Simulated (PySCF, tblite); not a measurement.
# C4H14GeN2: geometry, infrared bands and NMR shifts

Aim: predict the infrared bands and NMR shifts of C4H14GeN2 (`CC(C)(CN)[NH][GeH3]`).

Computed with tblite 0.8.0 and PySCF 2.14.0, with density-fitted response routines of our own, on a single molecule in the gas phase. Atoms are numbered from 0 throughout.

## 1. The starting structure

21 atoms, charge 0, multiplicity 1; geometry from: force field or distance geometry start.

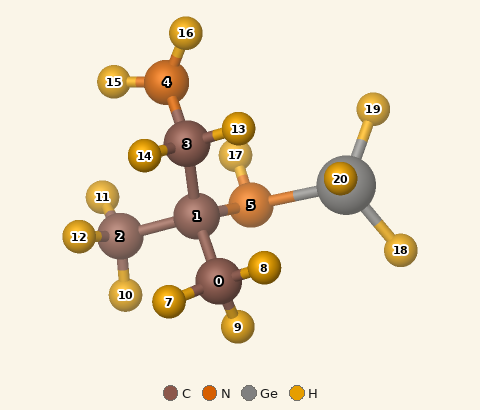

As it starts; carbon brown, nitrogen orange, germanium grey, hydrogen amber, atoms numbered.

## 2. Relaxing the molecule with GFN2-xTB

Job settings and geometry (Å):

```
{"job": {"kind": "relax", "xc": "GFN2-xTB", "basis": "xTB"}, "charge": 0, "multiplicity": 1}
C      0.741700    -1.578900     0.223100
C     -0.089500    -0.398900    -0.226500
C     -1.101800    -0.967500    -1.201300
C     -0.881400     0.238500     0.891500
N     -1.658000     1.345100     0.481900
N      0.745300     0.597800    -0.823800
Ge     2.046700     1.209400     0.402100
H      0.088900    -2.462800     0.346200
H      1.314100    -1.387400     1.154600
H      1.458400    -1.805500    -0.589700
H     -0.514800    -1.612700    -1.903400
H     -1.655700    -0.166700    -1.740600
H     -1.801300    -1.635200    -0.639100
H     -0.221700     0.551500     1.743800
H     -1.503100    -0.582400     1.328900
H     -2.474700     1.165400    -0.098800
H     -1.780500     2.002700     1.267800
H      0.119000     1.430200    -1.001600
H      3.462900     0.769000    -0.029700
H      1.886800     2.736900     0.546200
H      1.810000     0.568500     1.809000
```

Command:

```
$ OMP_NUM_THREADS=1 python probes_run.py task.json out
```

The driver reads the jobs from task.json and runs them one after another.

Standard output:

```text
step      E/eV     max force
  0    -637.74161    2.621
  1    -637.97861    0.944
  2    -638.07476    0.752
  3    -638.15985    0.692
  4    -638.20254    0.484
  5    -638.22578    0.325
  6    -638.24696    0.409
  7    -638.27724    0.481
  8    -638.30634    0.412
  9    -638.32867    0.312
 10    -638.34497    0.296
 11    -638.35906    0.353
 12    -638.37113    0.226
 13    -638.38101    0.229
 14    -638.39103    0.243
 15    -638.40356    0.334
 16    -638.41640    0.300
 17    -638.42555    0.228
 18    -638.43084    0.131
 19    -638.43573    0.210
 20    -638.44279    0.274
 21    -638.45124    0.224
 22    -638.45876    0.209
 23    -638.46419    0.150
 24    -638.46845    0.170
 25    -638.47220    0.154
 26    -638.47506    0.135
 27    -638.47697    0.127
 28    -638.47852    0.089
 29    -638.48017    0.102
 30    -638.48168    0.101
 31    -638.48278    0.080
 32    -638.48366    0.066
 33    -638.48465    0.096
 34    -638.48578    0.090
 35    -638.48685    0.088
 36    -638.48776    0.071
 37    -638.48868    0.077
 38    -638.48972    0.093
 39    -638.49075    0.086
 40    -638.49167    0.083
 41    -638.49260    0.085
 42    -638.49369    0.084
 43    -638.49494    0.081
 44    -638.49624    0.091
 45    -638.49767    0.090
 46    -638.49967    0.111
 47    -638.50269    0.153
 48    -638.50640    0.140
 49    -638.51004    0.131
 50    -638.51330    0.132
 51    -638.51649    0.139
 52    -638.52037    0.165
 53    -638.52392    0.136
 54    -638.52515    0.218
 55    -638.52894    0.085
 56    -638.53070    0.078
 57    -638.53357    0.099
 58    -638.53577    0.105
 59    -638.53777    0.088
 60    -638.53944    0.095
 61    -638.54101    0.091
 62    -638.54267    0.085
 63    -638.54421    0.098
 64    -638.54548    0.092
 65    -638.54644    0.062
 66    -638.54713    0.060
 67    -638.54771    0.047
 68    -638.54832    0.058
 69    -638.54903    0.070
 70    -638.54983    0.065
 71    -638.55073    0.074
 72    -638.55177    0.068
 73    -638.55292    0.073
 74    -638.55406    0.069
 75    -638.55507    0.071
 76    -638.55594    0.066
 77    -638.55691    0.072
 78    -638.55803    0.070
 79    -638.55921    0.074
 80    -638.56005    0.072
 81    -638.56078    0.064
 82    -638.56157    0.057
 83    -638.56238    0.062
 84    -638.56301    0.055
 85    -638.56351    0.054
 86    -638.56403    0.051
 87    -638.56461    0.056
 88    -638.56507    0.058
 89    -638.56536    0.041
 90    -638.56553    0.035
 91    -638.56571    0.032
 92    -638.56595    0.049
 93    -638.56623    0.046
 94    -638.56641    0.026
 95    -638.56651    0.019
 96    -638.56659    0.026
 97    -638.56667    0.028
 98    -638.56673    0.016
 99    -638.56677    0.013
100    -638.56682    0.016
101    -638.56688    0.028
102    -638.56699    0.037
103    -638.56713    0.032
104    -638.56726    0.022
105    -638.56734    0.018
106    -638.56739    0.017
107    -638.56746    0.024
108    -638.56757    0.030
109    -638.56769    0.027
110    -638.56779    0.017
111    -638.56785    0.018
112    -638.56791    0.019
113    -638.56797    0.020
114    -638.56802    0.019
115    -638.56806    0.014
116    -638.56809    0.015
117    -638.56812    0.016
118    -638.56816    0.021
119    -638.56820    0.018
120    -638.56822    0.008
```

Step by step: (not every step is listed)

| step | energy from step 0 (eV) | largest force (eV/Å) |
| --- | --- | --- |
| 0 | 0.0000 | 2.6205 |
| 1 | -0.2370 | 0.9440 |
| 2 | -0.3331 | 0.7524 |
| 3 | -0.4182 | 0.6923 |
| 4 | -0.4609 | 0.4844 |
| 5 | -0.4842 | 0.3248 |
| 6 | -0.5053 | 0.4089 |
| 7 | -0.5356 | 0.4808 |
| 8 | -0.5647 | 0.4121 |
| 18 | -0.6892 | 0.1307 |
| 28 | -0.7369 | 0.0887 |
| 38 | -0.7481 | 0.0925 |
| 48 | -0.7648 | 0.1397 |
| 58 | -0.7942 | 0.1053 |
| 68 | -0.8067 | 0.0581 |
| 78 | -0.8164 | 0.0696 |
| 88 | -0.8235 | 0.0577 |
| 98 | -0.8251 | 0.0158 |
| 108 | -0.8260 | 0.0297 |
| 115 | -0.8264 | 0.0138 |
| 116 | -0.8265 | 0.0149 |
| 117 | -0.8265 | 0.0163 |
| 118 | -0.8265 | 0.0207 |
| 119 | -0.8266 | 0.0179 |
| 120 | -0.8266 | 0.0082 |

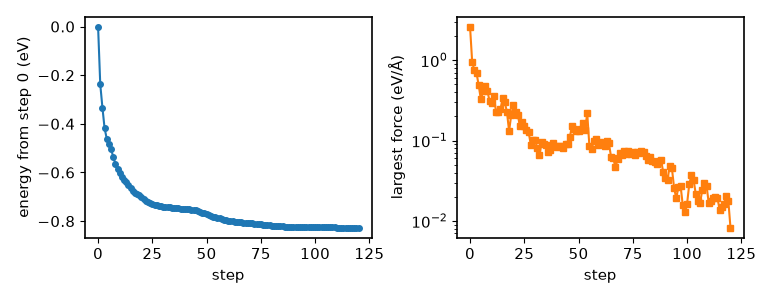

Energy and largest force along the relaxation.

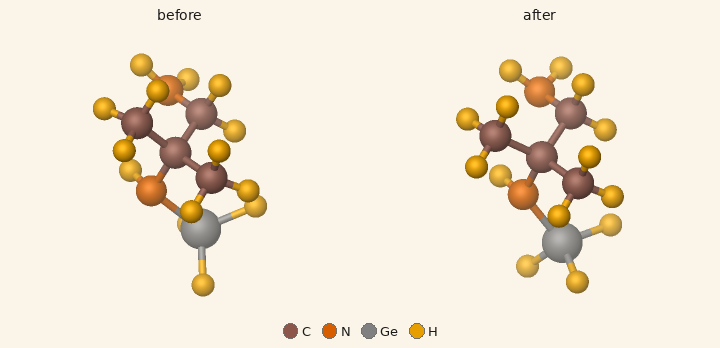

The geometry before (left) and after (right).

Distances of close pairs at the start and the end, largest changes first:

| bond | before (Å) | after (Å) | change (Å) |
| --- | --- | --- | --- |
| N5–Ge6 | 1.890 | 1.807 | -0.083 |
| Ge6–H20 | 1.564 | 1.510 | -0.054 |
| Ge6–H19 | 1.543 | 1.492 | -0.050 |
| Ge6–H18 | 1.545 | 1.497 | -0.047 |
| N5–H17 | 1.057 | 1.014 | -0.043 |
| C3–N4 | 1.413 | 1.455 | +0.042 |
| C1–C3 | 1.511 | 1.544 | +0.033 |
| C2–H10 | 1.120 | 1.087 | -0.033 |

The end geometry stands in the next job.

## 3. Vibrational analysis with GFN2-xTB

Job settings and geometry (Å):

```
{"job": {"kind": "ir", "xc": "GFN2-xTB", "basis": "xTB"}, "charge": 0, "multiplicity": 1}
C      0.708245    -1.575846     0.299610
C     -0.151124    -0.398955    -0.147875
C     -1.003411    -0.824184    -1.350795
C     -1.053314     0.040102     1.025908
N     -1.760353     1.268589     0.699207
N      0.706018     0.696501    -0.568034
Ge     2.188839     1.251877     0.301696
H      0.088249    -2.439098     0.529123
H      1.276654    -1.306040     1.189141
H      1.406002    -1.838073    -0.491923
H     -0.352269    -1.173394    -2.147895
H     -1.579207     0.016478    -1.730828
H     -1.684956    -1.626308    -1.075596
H     -0.406872     0.253010     1.883333
H     -1.721545    -0.792962     1.300568
H     -2.486976     1.084036     0.015285
H     -2.209328     1.646694     1.525301
H      0.111103     1.476056    -0.825205
H      3.247937     0.205601     0.142081
H      2.599020     2.498309    -0.409104
H      2.068367     1.554550     1.776571
```

Standard output:

```text
mode    cm-1     km/mol
  1      34.4      0.95
  2     109.3      1.10
  3     132.7      1.80
  4     181.5      1.89
  5     205.0      2.34
  6     234.1     17.06
  7     260.8      7.00
  8     271.0      7.23
  9     295.8     16.14
 10     332.9      3.75
 11     385.3      5.93
 12     443.3      4.72
 13     499.5     33.22
 14     532.6     42.39
 15     566.8     63.03
 16     584.4    160.34
 17     716.5    114.33
 18     787.9    273.89
 19     804.2     89.83
 20     837.2    141.24
 21     861.1    119.53
 22     885.5     67.40
 23     937.5      4.32
 24     954.8      2.54
 25     993.9     80.84
 26    1007.0      3.21
 27    1011.5     25.15
 28    1092.6     13.81
 29    1112.2     21.44
 30    1179.3     25.62
 31    1217.3     18.97
 32    1236.3     25.49
 33    1284.7     85.26
 34    1322.6     50.47
 35    1364.1      7.36
 36    1391.9      7.37
 37    1408.3      5.19
 38    1472.4      1.89
 39    1481.7      0.77
 40    1484.4      1.66
 41    1491.9      2.12
 42    1505.5      3.84
 43    1566.4     34.36
 44    1895.5    315.96
 45    2008.5    374.45
 46    2073.1    467.08
 47    2824.7    115.80
 48    2945.2     46.85
 49    2998.8     49.91
 50    3023.6     21.34
 51    3029.9      9.40
 52    3032.6     58.34
 53    3033.5     47.55
 54    3044.9     28.89
 55    3370.1      4.26
 56    3391.9      8.78
 57    3423.2      6.61
```

The strongest bands and the atoms that carry them (share of the mass-weighted mode):

| cm⁻¹ | km/mol | atoms |
| --- | --- | --- |
| 584 | 160.3 | N5 46 %, H20 14 %, H17 11 % |
| 788 | 273.9 | H18 23 %, H19 22 %, H20 16 % |
| 837 | 141.2 | H19 55 %, H18 23 %, H20 20 % |
| 861 | 119.5 | H18 47 %, H20 42 % |
| 1896 | 316.0 | H20 92 % |
| 2008 | 374.4 | H18 77 %, H19 16 % |
| 2073 | 467.1 | H19 79 %, H18 19 % |
| 2825 | 115.8 | H14 93 % |

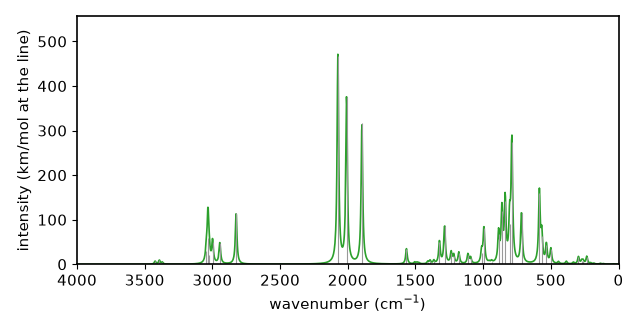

The infrared spectrum from these modes, unscaled. Lines are broadened to a width of 14 cm⁻¹ (Lorentzian).

## 4. Nuclear shieldings: PBE0/pcSseg-1

Settings changed since step 3:

```diff
@@ -1,2 +1,2 @@
-{"job": {"kind": "ir", "xc": "GFN2-xTB", "basis": "xTB"}, "charge": 0, "multiplicity": 1}
+{"job": {"kind": "nmr", "xc": "PBE0", "basis": "pcSseg-1"}, "charge": 0, "multiplicity": 1}
 C      0.708245    -1.575846     0.299610
```

Method: GIAO PBE0/pcSseg-1 NMR shielding, non-relativistic, gas phase.

Standard output:

```text
coarse grid: 72984 points
cycle   1  E = -2346.4081066068  dE = -5.495e-02  |g| = 9.820e-01  |ddm| = 4.012e+00
cycle   2  E = -2346.3428314325  dE =  6.528e-02  |g| = 1.089e+00  |ddm| = 1.336e+00
cycle   3  E = -2346.5055965175  dE = -1.628e-01  |g| = 1.704e-01  |ddm| = 9.182e-01
cycle   4  E = -2346.5112125249  dE = -5.616e-03  |g| = 6.274e-02  |ddm| = 1.970e-01
cycle   5  E = -2346.5119436850  dE = -7.312e-04  |g| = 8.407e-03  |ddm| = 6.026e-02
cycle   6  E = -2346.5119573172  dE = -1.363e-05  |g| = 3.059e-03  |ddm| = 1.127e-02
cycle   7  E = -2346.5119591966  dE = -1.879e-06  |g| = 5.922e-04  |ddm| = 2.947e-03
final grid: 155064 points
cycle   8  E = -2346.5120129393  dE = -1.929e-07  |g| = 6.738e-04  |ddm| = 3.602e-03
cycle   9  E = -2346.5120128853  dE =  5.392e-08  |g| = 8.808e-04  |ddm| = 1.298e-03
cycle  10  E = -2346.5120130325  dE = -1.472e-07  |g| = 5.759e-05  |ddm| = 7.107e-04
cycle  11  E = -2346.5120130332  dE = -7.126e-10  |g| = 2.162e-05  |ddm| = 8.509e-05
converged SCF energy = -2346.5120130332

GIAO shielding tensors (ppm)
atom      isotropic    diamagn.    paramagn.     s11        s22        s33       span
  0 C      156.963     248.974     -92.012    138.495    148.894    183.499     45.005
  1 C      133.676     241.913    -108.237    119.098    129.077    152.853     33.755
  2 C      156.872     247.415     -90.543    131.362    150.267    188.988     57.625
  3 C      131.338     246.959    -115.620    114.182    130.519    149.314     35.132
  4 N      237.383     313.871     -76.488    204.109    248.097    259.945     55.836
  5 N      232.465     326.068     -93.603    187.462    238.174    271.757     84.295
  6 Ge    1507.272    2756.167   -1248.895   1384.088   1463.718   1674.009    289.921
  7 H       30.661      31.340      -0.679     26.734     28.277     36.973     10.239
  8 H       30.704      32.229      -1.524     26.261     30.191     35.661      9.399
  9 H       30.308      31.709      -1.401     26.787     28.051     36.086      9.300
 10 H       30.501      30.895      -0.394     26.896     28.532     36.075      9.179
 11 H       30.568      32.105      -1.537     26.442     29.390     35.872      9.430
 12 H       31.079      31.478      -0.399     27.086     27.638     38.514     11.428
 13 H       29.148      32.675      -3.527     25.575     29.480     32.388      6.813
 14 H       28.848      32.513      -3.665     23.489     29.075     33.980     10.491
 15 H       31.426      32.074      -0.648     23.162     30.522     40.593     17.432
 16 H       30.824      30.008       0.816     23.267     27.002     42.202     18.935
 17 H       30.134      35.240      -5.106     20.742     29.530     40.129     19.387
 18 H       27.488      29.669      -2.181     20.123     23.829     38.511     18.387
 19 H       27.776      29.037      -1.261     20.872     22.736     39.719     18.847
 20 H       27.085      29.467      -2.381     19.551     23.088     38.617     19.066
```

Wall time 79 s (1 thread of Arm Neoverse N1, shared host); peak memory 0.88 GiB.

The references, computed at this level on geometries of the same kind, shield at (ppm): 1H TMS 31.72, 13C TMS 186.9, 15N NH3 267.7, 73Ge GeMe4 1331. Their shielding less the atom's gives the shift. The references are single molecules in the gas phase, so shifts against H2O, NH3, PH3, H3PO4 or CFCl3 are not on the usual liquid scales and can be off by tens of ppm. Atoms listed in one row are averaged.

| atoms | environment | σ (ppm) | δ (ppm) |
| --- | --- | --- | --- |
| C3 | sp3 CH2 bonded to N | 131.3 | 55.6 |
| C1 | fully substituted sp3 carbon bonded to N | 133.7 | 53.2 |
| C0, C2 | methyl carbon | 156.9 | 30.0 |
| H18, H19, H20 | hydrogen on a germanium bonded to N | 27.45 | 4.27 |
| H13, H14 | hydrogen on an sp3 CH2 bonded to N | 29.00 | 2.72 |
| H17 | hydrogen on a nitrogen bonded to C, Ge | 30.13 | 1.58 |
| H7, H8, H9, H10, H11, H12 | hydrogen on a methyl carbon | 30.64 | 1.08 |
| H15, H16 | hydrogen on an amine nitrogen | 31.12 | 0.59 |
| N5 | nitrogen bonded to C, Ge, H | 232.5 | 35.3 |
| N4 | amine nitrogen | 237.4 | 30.3 |
| Ge6 | germanium bonded to N, 3 H | 1507 | -176 |

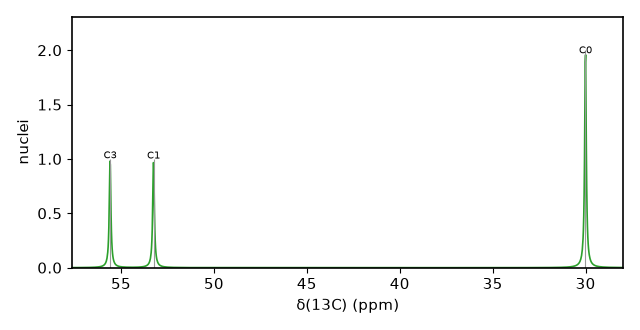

13C lines at the computed shifts, without couplings. Lines are broadened to a width of 0.10 ppm (Lorentzian).

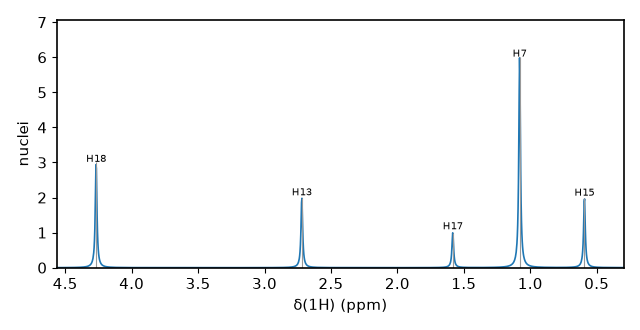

1H lines at the computed shifts, without couplings. Lines are broadened to a width of 0.01 ppm (Lorentzian).

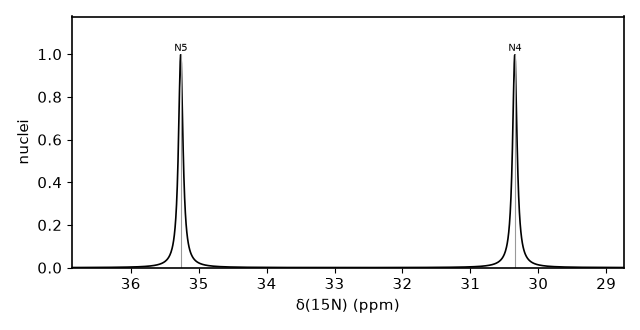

15N lines at the computed shifts, without couplings. Lines are broadened to a width of 0.08 ppm (Lorentzian).

The run also stored atomic charges by several schemes (e):

| atoms | Mulliken | IAO | Hirshfeld | ESP fit |
| --- | --- | --- | --- | --- |
| C0, C2 | -0.15 | -0.42 | -0.12 | -0.67 |
| C1 | -0.37 | 0.15 | 0.06 | 0.64 |
| C3 | 0.05 | -0.16 | -0.04 | 0.22 |
| N4 | -0.45 | -0.58 | -0.23 | -0.91 |
| N5 | -0.65 | -0.64 | -0.24 | -0.73 |
| Ge6 | 0.41 | 0.60 | 0.34 | 0.32 |

Hirshfeld charges:

C0 -0.12; C1 0.06; C2 -0.13; C3 -0.04; N4 -0.23; N5 -0.24; Ge6 0.34; H7 0.04; H8 0.04; H9 0.04; H10 0.04; H11 0.04; H12 0.04; H13 0.03; H14 0.02; H15 0.10; H16 0.11; H17 0.09; H18 -0.08; H19 -0.07; H20 -0.09

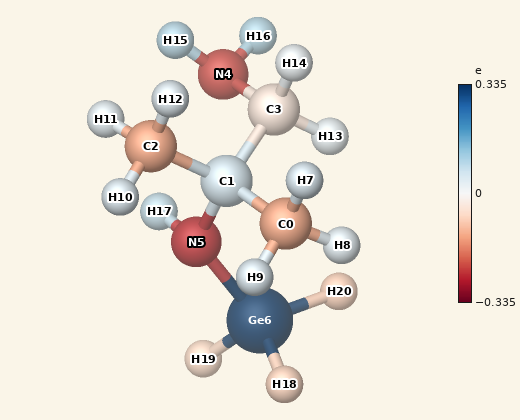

Hirshfeld charges, as colours on the atoms.

Mayer bond orders: C0–C1 1.04, C1–C2 1.01, C1–C3 0.96, C3–N4 1.03, C1–N5 0.93, N5–Ge6 0.93.

## 5. Summary of results

```
                                                               quantity                             value
                              strongest single infrared mode (GFN2-xTB)             2073 cm⁻¹, 467 km/mol
                                           zero-point energy (GFN2-xTB)                    109.5 kcal/mol
13C shifts against TMS (PBE0/pcSseg-1, means over atoms taken as alike)              55.6, 53.2, 30.0 ppm
 1H shifts against TMS (PBE0/pcSseg-1, means over atoms taken as alike)  4.27, 2.72, 1.58, 1.08, 0.59 ppm
                                 15N shifts against NH3 (PBE0/pcSseg-1)                    35.3, 30.3 ppm
                              73Ge shifts against GeMe4 (PBE0/pcSseg-1)                          -176 ppm
```

Relaxing lowered the energy by 0.827 eV in 120 steps; the close pair that moved most is N5–Ge6, from 1.890 to 1.807 Å. All 57 modes are real, so the xTB geometry is a minimum. The strongest single mode, at 2073 cm⁻¹, moves mainly H19. GFN2-xTB is a fitted tight-binding method: band positions and strengths are rough. Its intensities can rank the bands wrongly. At PBE0/pcSseg-1: Shielding is most anisotropic at Ge6 (span 290 ppm, paramagnetic term -1249 ppm). Spin-orbit coupling is left out, which matters for shieldings and couplings at and beside the heavy atoms.
